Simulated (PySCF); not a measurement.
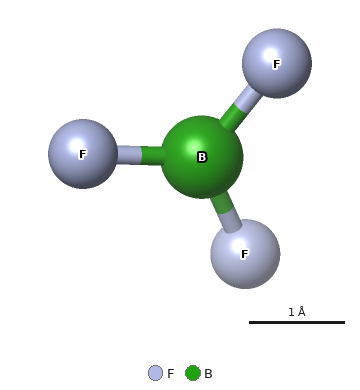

Fig. 1: The structure as given in the input (ball-and-stick view, seen at a tilt). Bond lengths as drawn: B–F 1.30 Å.

# BF3: geometry relaxation

System: BF3 (boron trifluoride).
Method: PBE0-D3(BJ)/def2-SVP geometry optimisation, gas phase (PySCF 2.14.0).

**Input file**
```
{"job": {"xc": "PBE0", "basis": "def2-SVP", "d3": "d3bj", "grid": 1, "kind": "geom"}, "charge": 0, "multiplicity": 1}
F      1.174811    -0.563352     0.044905
B      0.005117     0.002333    -0.011412
F     -1.069634    -0.728676    -0.051565
F     -0.089827     1.299241    -0.027636
```

The first line tells a small driver script what to run in PySCF; the rest is the geometry in Å.

Command:
```bash
OMP_NUM_THREADS=1 python <driver script> task.json out
```

**Output**
```
step   0  E = -323.99425642  max force = 0.011156
step   1  E = -323.99458025  max force = 0.001207
step   2  E = -323.99460086  max force = 0.000319
step   3  E = -323.99431555  max force = 0.010945
step   4  E = -323.99465161  max force = 0.004914
step   5  E = -323.99467880  max force = 0.001467
step   6  E = -323.99465151  max force = 0.000307
step   7  E = -323.99468083  max force = 0.000669
step   8  E = -323.99467768  max force = 0.000357
step   9  E = -323.99468189  max force = 0.000372
optimisation converged
```

**Trajectory as extended XYZ (Å, eV, eV/Å), 10 frames, from step=0 to step=9**
```
4
Properties=species:S:1:pos:R:3:forces:R:3 step=0 energy=-8816.33278
F     1.1748   -0.5634    0.0449    0.5309  -0.2340   0.0252
B     0.0051    0.0023   -0.0114    0.0080   0.0006   0.0059
F    -1.0696   -0.7287   -0.0516   -0.4971  -0.3403  -0.0247
F    -0.0898    1.2992   -0.0276   -0.0418   0.5737  -0.0064
4
Properties=species:S:1:pos:R:3:forces:R:3 step=1 energy=-8816.34159
F     1.1920   -0.5530    0.0491   -0.0579   0.0302  -0.0045
B     0.0050    0.0016   -0.0109    0.0016   0.0020  -0.0026
F    -1.0704   -0.7482   -0.0605    0.0587   0.0299   0.0019
F    -0.1058    1.3084   -0.0229   -0.0024  -0.0621   0.0052
4
Properties=species:S:1:pos:R:3:forces:R:3 step=2 energy=-8816.34215
F     1.1966   -0.5411    0.0444   -0.0121   0.0164  -0.0067
B     0.0050    0.0018   -0.0111    0.0000  -0.0039   0.0009
F    -1.0618   -0.7584   -0.0636    0.0142   0.0007  -0.0007
F    -0.1191    1.3065   -0.0150   -0.0021  -0.0132   0.0065
4
Properties=species:S:1:pos:R:3:forces:R:3 step=3 energy=-8816.33439
F     1.2596   -0.3329   -0.0590    0.5628  -0.1759  -0.0302
B     0.0044    0.0029   -0.0124   -0.0209  -0.0077   0.0122
F    -0.9152   -0.9116   -0.1193   -0.3832  -0.3389  -0.0286
F    -0.3283    1.2510    0.1450   -0.1587   0.5226   0.0466
4
Properties=species:S:1:pos:R:3:forces:R:3 step=4 energy=-8816.34353
F     1.2335   -0.4382   -0.0099    0.2126  -0.0906  -0.0119
B     0.0047    0.0022   -0.0117   -0.0036  -0.0002  -0.0012
F    -0.9905   -0.8403   -0.0867   -0.1716  -0.1619  -0.0161
F    -0.2269    1.2852    0.0630   -0.0374   0.2527   0.0292
4
Properties=species:S:1:pos:R:3:forces:R:3 step=5 energy=-8816.34427
F     1.2217   -0.4776    0.0156    0.0699  -0.0018  -0.0186
B     0.0048    0.0027   -0.0117    0.0001  -0.0185   0.0076
F    -1.0170   -0.8127   -0.0789   -0.0690  -0.0551  -0.0083
F    -0.1887    1.2965    0.0297   -0.0010   0.0755   0.0193
4
Properties=species:S:1:pos:R:3:forces:R:3 step=6 energy=-8816.34353
F     1.2137   -0.4999    0.0329   -0.0046  -0.0040  -0.0152
B     0.0042    0.0014   -0.0109    0.0048   0.0140  -0.0042
F    -1.0356   -0.7941   -0.0747    0.0151   0.0029   0.0035
F    -0.1616    1.3014    0.0075   -0.0153  -0.0129   0.0158
4
Properties=species:S:1:pos:R:3:forces:R:3 step=7 energy=-8816.34433
F     1.2216   -0.4787    0.0181    0.0344  -0.0095  -0.0175
B     0.0045    0.0020   -0.0114    0.0005   0.0020   0.0004
F    -1.0198   -0.8117   -0.0791   -0.0255  -0.0266  -0.0026
F    -0.1856    1.2973    0.0271   -0.0094   0.0341   0.0197
4
Properties=species:S:1:pos:R:3:forces:R:3 step=8 energy=-8816.34424
F     1.2208   -0.4823    0.0209    0.0047   0.0040  -0.0183
B     0.0045    0.0020   -0.0113   -0.0029  -0.0021   0.0003
F    -1.0225   -0.8094   -0.0788    0.0029  -0.0030  -0.0003
F    -0.1821    1.2985    0.0239   -0.0048   0.0011   0.0183
4
Properties=species:S:1:pos:R:3:forces:R:3 step=9 energy=-8816.34436
F     1.2219   -0.4789    0.0181    0.0182  -0.0030  -0.0178
B     0.0045    0.0020   -0.0114   -0.0004   0.0011   0.0002
F    -1.0200   -0.8119   -0.0792   -0.0108  -0.0143  -0.0015
F    -0.1856    1.2976    0.0271   -0.0069   0.0161   0.0191
```

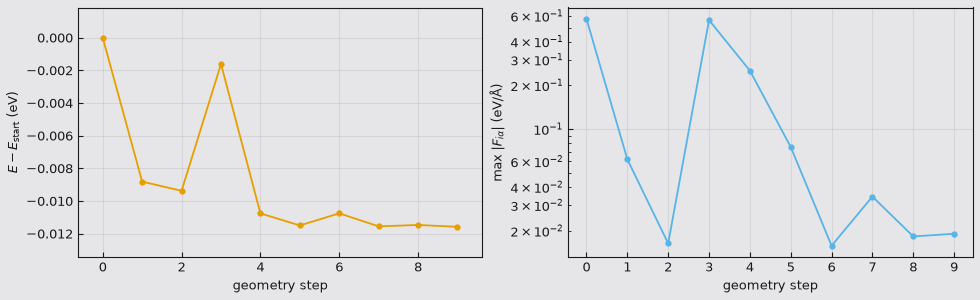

Fig. 2: Progress of the relaxation, step by step (steps are counted from 0). The energy falls by 0.012 eV in 9 geometry steps. The largest force component goes from 0.57 to 0.019 eV/Å. F3 moves most after the best rigid fit: 0.010 Å. Largest moves by element: F 0.010 Å, B 0.001 Å. Distances before and after: B2–F3 1.300 → 1.310 Å. (Atoms are counted from 1 in the order of the input.)

**Results in brief**

| quantity | value |
| --- | --- |
| outcome | converged |
| total energy | −323.994682 hartree |
| dipole moment | 0.00 D |
| point group | D3h |
| hardware | 1 CPU thread, shared host |
| wall time | 6.7 s |
| peak memory | 0.27 GiB |

Hardware used: one thread of Arm Neoverse V1. The machine was shared with other jobs.
